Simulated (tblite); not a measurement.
## C₂H₆FInO: calculation of the molecule and its ions

- system: C₂H₆FInO
- method: IPEA1-xTB, R-SCC (tblite 0.8.0)

The run did not end well.

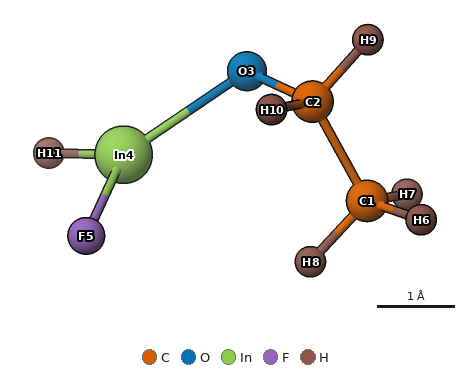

The input geometry (ball-and-stick view, seen at a tilt; atoms are numbered from 1 in the order of the input). Sticks mark near contacts. Bond lengths as drawn: C–C 1.52 Å, C–H 1.09 to 1.10 Å, C–O 1.40 Å, F–In 1.97 Å, H–In 1.69 Å and In–O 1.99 Å.

## The input (calc.py)
```python
import json
import numpy as np
from tblite.interface import Calculator
from rdkit import Chem
from rdkit.Chem import AllChem

rdmol = Chem.AddHs(Chem.MolFromSmiles('CC[O][InH][F]'))
AllChem.EmbedMolecule(rdmol, randomSeed=5769)
AllChem.UFFOptimizeMolecule(rdmol, maxIters=200)
symbols = [a.GetSymbol() for a in rdmol.GetAtoms()]
numbers = np.array([a.GetAtomicNum() for a in rdmol.GetAtoms()])
positions = rdmol.GetConformer().GetPositions() / 0.529177210903

def run(charge, uhf):
    xtb = Calculator("IPEA1-xTB", numbers, positions, charge=charge, uhf=uhf)
    return xtb.singlepoint()

states = [[0, 0], [1, 1], [-1, 1]]  # charge, unpaired electrons
runs = [run(q, n) for q, n in states]
e = np.array([x.get('energy') for x in runs])
for (q, n), x in zip(states, e):
    print(f"charge {q:+d}, {n} unpaired: E = {x:.8f} Eh, relative {(x - e[0]) * 2625.4996:.4f} kJ/mol")
ip, ea = (e[1] - e[0]) * 27.211386, (e[0] - e[2]) * 27.211386
print(f"vertical IP {ip:.4f} eV, vertical EA {ea:.4f} eV (differences of total energies, no empirical shift)")
print(f"chemical potential {-(ip + ea) / 2:.4f} eV, hardness {ip - ea:.4f} eV")
q0, qp, qm = (x.get("charges") for x in runs)
print("condensed Fukui functions   f-      f+")
for i, s in enumerate(symbols):
    print(f"{s:<2}{i + 1:<3} {qp[i] - q0[i]:24.4f} {q0[i] - qm[i]:7.4f}")
out = {k: np.asarray(runs[0].get(k)).tolist() for k in ("energy", "gradient", "charges", "dipole", "orbital-energies", "orbital-occupations")}
out.update(symbols=symbols, positions=(positions * 0.529177210903).tolist(), state_energies=e.tolist(), state_charges=[x.get("charges").tolist() for x in runs])
json.dump(out, open("results.json", "w"))
```

Launched with:
```bash
python calc.py
```

## What the program printed
```
[17:56:02] UFFTYPER: Unrecognized atom type: In2+3 (3)
[17:56:02] UFFTYPER: Unrecognized atom type: In2+3 (3)
------------------------------------------------------------
  cycle        total energy    energy error   density error
------------------------------------------------------------
      1     -18.86414882148  -1.9020603E+01   5.1751775E-01
      2     -18.70074135621   1.6340747E-01   4.8252361E-01
      3     -18.50781070994   1.9293065E-01   4.3337284E-01
      4     -19.09947690822  -5.9166620E-01   3.1582005E-01
      5     -18.66623380671   4.3324310E-01   3.6085231E-01
      6     -19.22177839473  -5.5554459E-01   2.3535541E-01
      7     -18.94091110009   2.8086729E-01   2.8593628E-01
      8     -19.42287480592  -4.8196371E-01   1.4026841E-01
      9     -19.42660279218  -3.7279863E-03   1.3044969E-01
     10     -19.32422982358   1.0237297E-01   1.8229884E-01
     11     -19.42557833874  -1.0134852E-01   1.2139780E-01
     12     -19.42829267232  -2.7143336E-03   1.1501864E-01
     13     -19.10174414684   3.2654853E-01   2.4386579E-01
     14     -19.42390244518  -3.2215830E-01   1.2347844E-01
     15     -19.43480266153  -1.0900216E-02   1.0914471E-01
     16     -19.43519010125  -3.8743971E-04   1.0759514E-01
     17     -19.43919510930  -4.0050081E-03   1.0192520E-01
     18     -19.44320802640  -4.0129171E-03   9.6309912E-02
     19     -19.47229758806  -2.9089562E-02   4.6742987E-02
     20     -19.44044628877   3.1851299E-02   9.9654284E-02
     21     -18.75876166523   6.8168462E-01   3.2575366E-01
     22     -18.69815028500   6.0611380E-02   3.4146081E-01
     23     -18.71215767236  -1.4007387E-02   3.3637368E-01
     24     -19.41609428952  -7.0393662E-01   1.3762051E-01
     25     -19.43341731471  -1.7323025E-02   1.1254400E-01
     26     -19.46798299675  -3.4565682E-02   5.8266507E-02
     27     -18.82458144605   6.4340155E-01   3.1177558E-01
     28     -19.42078972766  -5.9620828E-01   1.3448565E-01
     29     -19.43321765445  -1.2427927E-02   1.1304434E-01
     30     -19.45173376321  -1.8516109E-02   8.4468732E-02
     31     -18.72675053739   7.2498323E-01   3.3283560E-01
     32     -19.41992854145  -6.9317800E-01   1.3868109E-01
     33     -19.43309143450  -1.3162893E-02   1.1339392E-01
     34     -19.45213632574  -1.9044891E-02   8.3865035E-02
     35     -18.72465595835   7.2748037E-01   3.3333750E-01
     36     -19.42004098858  -6.9538503E-01   1.4089064E-01
     37     -19.43272840345  -1.2687415E-02   1.1420101E-01
     38     -19.45166750442  -1.8939101E-02   8.4536974E-02
     39     -18.71912084751   7.3254666E-01   3.3471445E-01
     40     -19.41999793324  -7.0087709E-01   1.4299346E-01
     41     -19.43249285049  -1.2494917E-02   1.1463795E-01
     42     -19.45452823841  -2.2035388E-02   8.0422063E-02
     43     -18.71900371625   7.3552452E-01   3.3474760E-01
     44     -19.41992519618  -7.0092148E-01   1.4470902E-01
     45     -19.43227066486  -1.2345469E-02   1.1501594E-01
     46     -19.45501203560  -2.2741371E-02   7.9716854E-02
     47     -18.71645625244   7.3855578E-01   3.3541355E-01
     48     -19.41979240872  -7.0333616E-01   1.4620213E-01
     49     -19.43217662933  -1.2384221E-02   1.1509166E-01
     50     -19.45801971717  -2.5843088E-02   7.5196636E-02
     51     -18.71869997166   7.3931975E-01   3.3482926E-01
     52     -19.41966922756  -7.0096926E-01   1.4747979E-01
     53     -19.43200434712  -1.2335120E-02   1.1535598E-01
     54     -19.45686160025  -2.4857253E-02   7.6965364E-02
     55     -18.71492774403   7.4193386E-01   3.3582652E-01
     56     -19.41951034267  -7.0458260E-01   1.4850940E-01
     57     -19.43206137526  -1.2551033E-02   1.1511937E-01
     58     -19.46196078863  -2.9899413E-02   6.8938413E-02
     59     -18.72367934131   7.3828145E-01   3.3358437E-01
     60     -19.41943056319  -6.9575122E-01   1.4952698E-01
     61     -19.43175679077  -1.2326228E-02   1.1568385E-01
     62     -19.45544921462  -2.3692424E-02   7.9083631E-02
     63     -18.71081831194   7.4463090E-01   3.3698476E-01
     64     -19.41924958901  -7.0843128E-01   1.5003518E-01
     65     -19.43219159108  -1.2942002E-02   1.1467766E-01
     66     -19.47094185815  -3.8750267E-02   5.2479153E-02
     67     -18.78076385171   6.9017801E-01   3.2109287E-01
     68     -19.41994106578  -6.3917721E-01   1.4993035E-01
     69     -19.43113989523  -1.1198829E-02   1.1691639E-01
     70     -19.44848397262  -1.7344077E-02   8.9013909E-02
     71     -18.70265125608   7.4583272E-01   3.3963066E-01
     72     -19.41901507786  -7.1636382E-01   1.5079683E-01
     73     -19.43274559903  -1.3730521E-02   1.1335144E-01
     74     -19.47437614618  -4.1630547E-02   4.2415579E-02
     75     -19.43453636921   3.9839777E-02   1.0983811E-01
     76     -18.73785866247   6.9667771E-01   3.3021257E-01
     77     -19.41832838043  -6.8046972E-01   1.5149549E-01
     78     -19.43197517691  -1.3646796E-02   1.1481479E-01
     79     -19.47771947168  -4.5744295E-02   3.6025569E-02
     80     -19.03383044437   4.4388903E-01   2.6245640E-01
     81     -19.42334033189  -3.8950989E-01   1.4116156E-01
     82     -19.43194397681  -8.6036449E-03   1.1545467E-01
     83     -19.47732167760  -4.5377701E-02   3.5314328E-02
     84     -19.43741672623   3.9904951E-02   1.0454512E-01
     85     -18.70556603838   7.3185069E-01   3.3858557E-01
     86     -19.41838267311  -7.1281663E-01   1.4890754E-01
     87     -19.43364826785  -1.5265595E-02   1.1150994E-01
     88     -19.34020044974   9.3447818E-02   1.5518982E-01
     89     -19.42906477316  -8.8864323E-02   1.2492283E-01
     90     -19.43583841552  -6.7736424E-03   1.0692008E-01
     91     -18.70551597056   7.3032244E-01   3.3863651E-01
     92     -19.41919158356  -7.1367561E-01   1.5010629E-01
     93     -19.43329695105  -1.4105367E-02   1.1203717E-01
     94     -19.22642850503   2.0686845E-01   2.0328447E-01
     95     -19.42641704951  -1.9998854E-01   1.3369130E-01
     96     -19.43275290724  -6.3358577E-03   1.1313675E-01
     97     -18.78142585985   6.5132705E-01   3.2088055E-01
     98     -19.41949894036  -6.3807308E-01   1.5218609E-01
     99     -19.43138810224  -1.1889162E-02   1.1517759E-01
    100     -19.47387814241  -4.2490040E-02   4.3372769E-02
    101     -19.43418643248   3.9691710E-02   1.1057574E-01
    102     -18.72915941192   7.0502702E-01   3.3220629E-01
    103     -19.41844761974  -6.8928821E-01   1.5244567E-01
    104     -19.43232268435  -1.3875065E-02   1.1362137E-01
    105     -19.46167036404  -2.9347680E-02   6.3896423E-02
    106     -19.43276264141   2.8907723E-02   1.1410722E-01
    107     -19.00552275458   4.2723989E-01   2.6951625E-01
    108     -19.42290072971  -4.1737798E-01   1.4248144E-01
    109     -19.43192298147  -9.0222518E-03   1.1519920E-01
    110     -19.38295836894   4.8964613E-02   1.3134049E-01
    111     -19.42975138452  -4.6793016E-02   1.2240763E-01
    112     -19.44789861911  -1.8147235E-02   8.9811921E-02
    113     -18.69464113414   7.5325748E-01   3.4305115E-01
    114     -19.41996997397  -7.2532884E-01   1.4724080E-01
    115     -19.43444599526  -1.4476021E-02   1.0986295E-01
    116     -18.87363122803   5.6081477E-01   3.0099646E-01
    117     -19.42126623638  -5.4763501E-01   1.4934565E-01
    118     -19.43095614560  -9.6899092E-03   1.1680296E-01
    119     -19.45651210961  -2.5555964E-02   7.7561392E-02
    120     -18.70494033726   7.5157177E-01   3.3883446E-01
    121     -19.41888273210  -7.1394239E-01   1.5201511E-01
    122     -19.43300739631  -1.4124664E-02   1.1232937E-01
    123     -19.43644333142  -3.4359351E-03   9.1903281E-02
    124     -19.43095141893   5.4919125E-03   1.1926656E-01
    125     -19.46061314386  -2.9661725E-02   7.1220627E-02
    126     -18.70256010668   7.5805304E-01   3.3968788E-01
    127     -19.41934534651  -7.1678524E-01   1.5032995E-01
    128     -19.43370772669  -1.4362380E-02   1.1113798E-01
    129     -19.18285316918   2.5085456E-01   2.1841556E-01
    130     -19.42535004386  -2.4249687E-01   1.3737119E-01
    131     -19.43195732336  -6.6072795E-03   1.1506694E-01
    132     -19.13738985827   2.9456747E-01   2.3280280E-01
    133     -19.42444550707  -2.8705565E-01   1.3875539E-01
    134     -19.43262271285  -8.1772058E-03   1.1317390E-01
    135     -18.76959782511   6.6302489E-01   3.2338806E-01
    136     -19.41929813611  -6.4970031E-01   1.5263528E-01
    137     -19.43274964442  -1.3451508E-02   1.1206287E-01
    138     -19.14165271080   2.9109693E-01   2.3155189E-01
    139     -19.42430722817  -2.8265452E-01   1.4063945E-01
    140     -19.43160402011  -7.2967919E-03   1.1563677E-01
    141     -19.36969605936   6.1907961E-02   1.3915879E-01
    142     -19.42863743673  -5.8941377E-02   1.2605856E-01
    143     -19.43894278815  -1.0305351E-02   1.0203602E-01
    144     -18.69410500779   7.4483778E-01   3.4333232E-01
    145     -19.41987574584  -7.2577074E-01   1.4807868E-01
    146     -19.43459834124  -1.4722595E-02   1.0944007E-01
    147     -18.79892723829   6.3567110E-01   3.1719735E-01
    148     -19.41987362742  -6.2094639E-01   1.5410880E-01
    149     -19.43242316632  -1.2549539E-02   1.1237975E-01
    150     -19.45268378932  -2.0260623E-02   7.5085324E-02
    151     -19.43086460243   2.1819187E-02   1.1949014E-01
    152     -19.46972410052  -3.8859498E-02   5.5090060E-02
    153     -18.71658259364   7.5314151E-01   3.3539846E-01
    154     -19.41899314221  -7.0241055E-01   1.5312452E-01
    155     -19.43412658979  -1.5133448E-02   1.0976301E-01
    156     -19.02958528017   4.0454131E-01   2.6343119E-01
    157     -19.42269713909  -3.9311186E-01   1.4642676E-01
    158     -19.43138354419  -8.6864051E-03   1.1587575E-01
    159     -19.47573736308  -4.4353819E-02   4.1572097E-02
    160     -18.86336013696   6.1237723E-01   3.0334030E-01
    161     -19.42029041789  -5.5693028E-01   1.5124400E-01
    162     -19.43243285783  -1.2142440E-02   1.1277306E-01
    163     -19.38731057671   4.5122281E-02   1.2867501E-01
    164     -19.42852738974  -4.1216813E-02   1.2690282E-01
    165     -19.43578836868  -7.2609789E-03   1.0685859E-01
    166     -18.70103524688   7.3475312E-01   3.4026143E-01
    167     -19.41965182821  -7.1861658E-01   1.4964927E-01
    168     -19.43413606028  -1.4484232E-02   1.1020322E-01
    169     -18.93973468794   4.9440137E-01   2.8581884E-01
    170     -19.42164571036  -4.8191102E-01   1.4935400E-01
    171     -19.43210630036  -1.0460590E-02   1.1367811E-01
    172     -19.45487403556  -2.2767735E-02   7.2458973E-02
    173     -19.43083833963   2.4035696E-02   1.1928298E-01
    174     -19.47437466039  -4.3536321E-02   4.2137569E-02
    175     -19.43421753392   4.0157126E-02   1.1033301E-01
    176     -18.70774285460   7.2647468E-01   3.3789938E-01
    177     -19.41909883491  -7.1135598E-01   1.4952102E-01
    178     -19.43402627985  -1.4927445E-02   1.1042633E-01
    179     -18.94827295955   4.8575332E-01   2.8380421E-01
    180     -19.42220196918  -4.7392901E-01   1.4764683E-01
    181     -19.43213326609  -9.9312969E-03   1.1400688E-01
    182     -19.46518990545  -3.3056639E-02   5.8625455E-02
    183     -19.43197008329   3.3219822E-02   1.1589172E-01
    184     -18.99445380686   4.3751628E-01   2.7233167E-01
    185     -19.42242769674  -4.2797389E-01   1.4417042E-01
    186     -19.43249394925  -1.0066253E-02   1.1337501E-01
    187     -18.97706894338   4.5542501E-01   2.7674542E-01
    188     -19.42238491125  -4.4531597E-01   1.4543378E-01
    189     -19.43230766459  -9.9227533E-03   1.1361360E-01
    190     -19.20308151851   2.2922615E-01   2.1144931E-01
    191     -19.42513884348  -2.2205732E-01   1.3719595E-01
    192     -19.43259322983  -7.4543863E-03   1.1315057E-01
    193     -18.78600229121   6.4659094E-01   3.1991644E-01
    194     -19.42004562258  -6.3404333E-01   1.5061467E-01
    195     -19.43357722740  -1.3531605E-02   1.1061414E-01
    196     -19.03497376319   3.9860346E-01   2.6196242E-01
    197     -19.42272808741  -3.8775432E-01   1.4533799E-01
    198     -19.43174873717  -9.0206498E-03   1.1482756E-01
    199     -19.48242598342  -5.0677246E-02   1.7226969E-02
    200     -19.43589876630   4.6527217E-02   1.0709385E-01
    201     -18.70525912046   7.3063965E-01   3.3869676E-01
    202     -19.41897973900  -7.1372062E-01   1.4854418E-01
    203     -19.43310820803  -1.4128469E-02   1.1248804E-01
    204     -19.46031361172  -2.7205404E-02   6.5770537E-02
    205     -19.43169054687   2.8623065E-02   1.1701208E-01
    206     -19.34344806858   8.8242478E-02   1.5327813E-01
    207     -19.42819200321  -8.4743935E-02   1.2720506E-01
    208     -19.43749176749  -9.2997643E-03   1.0421646E-01
    209     -18.69612705395   7.4136471E-01   3.4236496E-01
    210     -19.42096579448  -7.2483874E-01   1.4453245E-01
    211     -19.43382924862  -1.2863454E-02   1.1122989E-01
    212     -18.95990178130   4.7392747E-01   2.8098964E-01
    213     -19.42251667026  -4.6261489E-01   1.4626284E-01
    214     -19.43274684376  -1.0230173E-02   1.1251543E-01
    215     -19.03707421498   3.9567263E-01   2.6136627E-01
    216     -19.42277236434  -3.8569815E-01   1.4436187E-01
    217     -19.43215768781  -9.3853235E-03   1.1379717E-01
    218     -19.23037838540   2.0177930E-01   2.0171672E-01
    219     -19.42541936850  -1.9504098E-01   1.3631336E-01
    220     -19.43281600216  -7.3966337E-03   1.1254546E-01
    221     -18.75575116490   6.7706484E-01   3.2634217E-01
    222     -19.41989231138  -6.6414115E-01   1.5054766E-01
    223     -19.43413125561  -1.4238944E-02   1.0962659E-01
    224     -18.98877339977   4.4535786E-01   2.7385074E-01
    225     -19.42219794607  -4.3342455E-01   1.4721987E-01
    226     -19.43213565454  -9.9377085E-03   1.1368166E-01
    227     -19.48116442717  -4.9028773E-02   2.3088328E-02
    228     -19.43438370416   4.6780723E-02   1.0998711E-01
    229     -18.72158774319   7.1279596E-01   3.3404420E-01
    230     -19.41910778451  -6.9752004E-01   1.4977986E-01
    231     -19.43327441209  -1.4166628E-02   1.1172919E-01
    232     -19.44819514964  -1.4920738E-02   8.0237557E-02
    233     -19.43067515661   1.7519993E-02   1.2011373E-01
    234     -19.46096237602  -3.0287219E-02   7.0641460E-02
    235     -18.70240111956   7.5856126E-01   3.3975774E-01
    236     -19.42050831669  -7.1810720E-01   1.4688808E-01
    237     -19.43347528725  -1.2966971E-02   1.1181385E-01
    238     -19.36129400633   7.2181281E-02   1.4405274E-01
    239     -19.42813682824  -6.6842822E-02   1.2844143E-01
    240     -19.43535551662  -7.2186884E-03   1.0763030E-01
    241     -18.70294534894   7.3241017E-01   3.3955316E-01
    242     -19.42059169481  -7.1764635E-01   1.4616131E-01
    243     -19.43354344746  -1.2951753E-02   1.1163374E-01
    244     -19.15421041357   2.7933303E-01   2.2767362E-01
    245     -19.42469621511  -2.7048580E-01   1.3974636E-01
    246     -19.43279920047  -8.1029854E-03   1.1261512E-01
    247     -18.79464021639   6.3815898E-01   3.1808377E-01
    248     -19.42046890217  -6.2582869E-01   1.4955176E-01
    249     -19.43378433780  -1.3315436E-02   1.1022207E-01
    250     -19.04543643794   3.8834790E-01   2.5916609E-01
------------------------------------------------------------

 total:                                   0.249 sec
tblite.exceptions.TBLiteRuntimeError: SCF not converged in 250 cycles
```

## Outcome

| quantity | value |
| --- | --- |
| outcome | not converged |
| hardware | 1 thread of Intel Xeon (Granite Rapids), 64 GiB of memory available, shared host |
| peak memory | 0.11 GiB |

## Diagnosis

The run did not converge. Its last values are not results.

The tblite run behind this (11 atoms in its input) lasted 0.42 s of wall time on one thread of Intel Xeon 6975P-C (Granite Rapids). The machine was shared, so the time is rough.
